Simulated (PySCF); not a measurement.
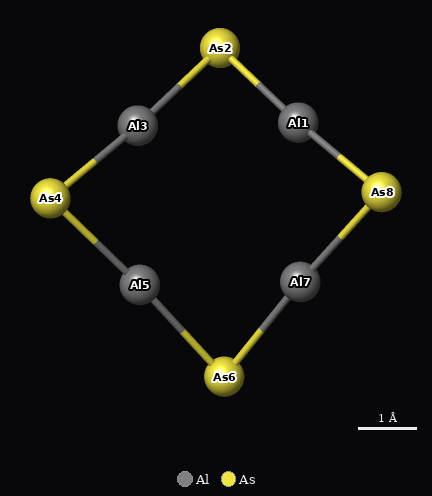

**Figure 1.** The input geometry (ball-and-stick view, seen on its broad side; atoms are numbered from 1 in the order of the input). Sticks mark near contacts.

# Run report: Al4As4, excited-state calculation

Al4As4, SMILES [Al]1[As][Al][As][Al][As][Al][As]1, computed with TDA BHandHLYP/def2-SVP, vertical, gas phase, core orbitals frozen in the response (PySCF 2.14.0).

The geometry comes from this level: GFN2-xTB.

The input
```
{"job": {"kind": "uv", "xc": "BHandHLYP", "basis": "def2-SVP", "nstates": 1, "ntriplets": 2, "tda": true}, "charge": 0, "multiplicity": 1}
Al    -1.455111    -0.259821     1.309332
As    -0.130056     0.589089     3.043271
Al     0.676743     1.525931     1.054843
As     1.528256     2.558503    -0.866623
Al     1.454590     0.260304    -1.309698
As     1.474342    -2.021445    -1.834611
Al    -0.677216    -1.525593    -1.055091
As    -2.871548    -1.126968    -0.341424
```

The first line tells a small driver script what to run in PySCF; the rest is the geometry in Å.

Launched with:
```bash
OMP_NUM_THREADS=1 python <driver script> task.json out
```

Output
```
coarse grid: 54736 points
cycle   1  E = -9911.7958041045  dE = -1.715e+00  |g| = 5.050e-01  |ddm| = 3.775e+00
cycle   2  E = -9911.6525857079  dE =  1.432e-01  |g| = 8.083e-01  |ddm| = 2.164e+00
cycle   3  E = -9911.9098172318  dE = -2.572e-01  |g| = 6.781e-02  |ddm| = 1.328e+00
cycle   4  E = -9911.9110627317  dE = -1.245e-03  |g| = 1.217e-02  |ddm| = 9.309e-02
cycle   5  E = -9911.9112061245  dE = -1.434e-04  |g| = 2.687e-03  |ddm| = 5.383e-02
cycle   6  E = -9911.9112183001  dE = -1.218e-05  |g| = 1.178e-03  |ddm| = 1.348e-02
cycle   7  E = -9911.9112204432  dE = -2.143e-06  |g| = 5.295e-04  |ddm| = 5.490e-03
final grid: 99856 points
cycle   8  E = -9911.9112216983  dE = -2.789e-07  |g| = 5.604e-04  |ddm| = 2.423e-03
cycle   9  E = -9911.9112215862  dE =  1.120e-07  |g| = 9.005e-04  |ddm| = 2.242e-03
cycle  10  E = -9911.9112219199  dE = -3.337e-07  |g| = 9.779e-05  |ddm| = 1.363e-03
cycle  11  E = -9911.9112219331  dE = -1.314e-08  |g| = 5.725e-05  |ddm| = 3.078e-04
cycle  12  E = -9911.9112219413  dE = -8.265e-09  |g| = 8.932e-06  |ddm| = 4.701e-04
cycle  13  E = -9911.9112219414  dE = -5.821e-11  |g| = 5.201e-06  |ddm| = 3.564e-05
```

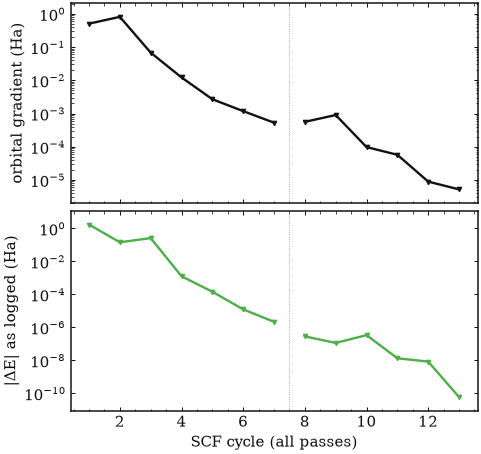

**Figure 2.** Convergence of the self-consistent field: orbital gradient and size of the energy change against the SCF cycle. The dotted line marks the change from a coarse to the final integration grid. The first 7 cycles use a coarse grid, the final grid takes over at cycle 8, and the field converges after 13 cycles in all.

```
converged SCF energy = -9911.9112219414

Static polarisability (au): isotropic 256.978, principal 182.987 293.913 294.035

Singlet excitations
state   eV       nm        f      main configurations
  1   2.0942    592.0   0.02525   H->L 0.65, H-1->L 0.21

Triplet excitations (Tamm-Dancoff, eV): 1.6083 1.6085
```

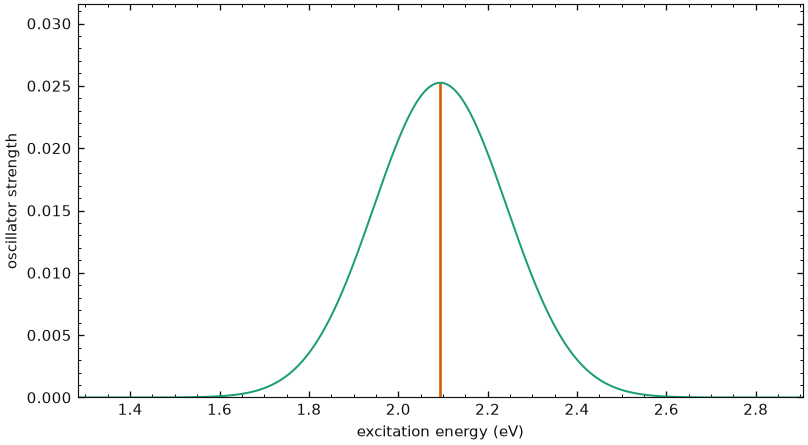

**Figure 3.** Computed excitations as sticks (degenerate states added up, dark ones marked on the axis), with a Gaussian envelope of 0.35 eV full width at half maximum, scaled to the tallest. Of the 1 states the lowest lies at 2.09 eV (f = 0.025); the strongest line is at 2.09 eV, or 592 nm (f = 0.025).

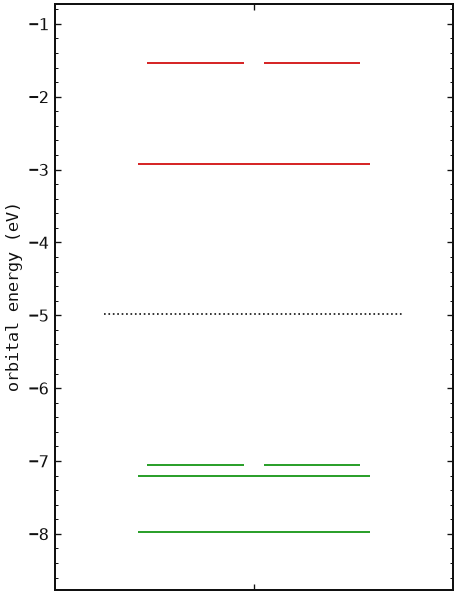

**Figure 4.** Orbital energies near the frontier; the dotted line parts filled from empty levels, and levels within 0.02 eV of each other stand side by side. Highest filled −7.05 eV, lowest empty −2.93 eV, 4.12 eV apart.

Summary

| quantity | value |
| --- | --- |
| outcome | converged |
| total energy | −9911.911222 hartree |
| HOMO | −7.05 eV |
| LUMO | −2.93 eV |
| dipole moment | 0.00 D |
| mean polarisability | 256.98 a.u. |
| lowest singlet excitation | 2.09 eV |
| hardware | 1 CPU thread, shared host |
| wall time | 25 s |
| peak memory | 1 GiB |

Remarks

Spin–orbit coupling is left out, which matters for the heavy atoms.

Hardware used: one thread of Intel Xeon 6975P-C. The machine was shared with other jobs.
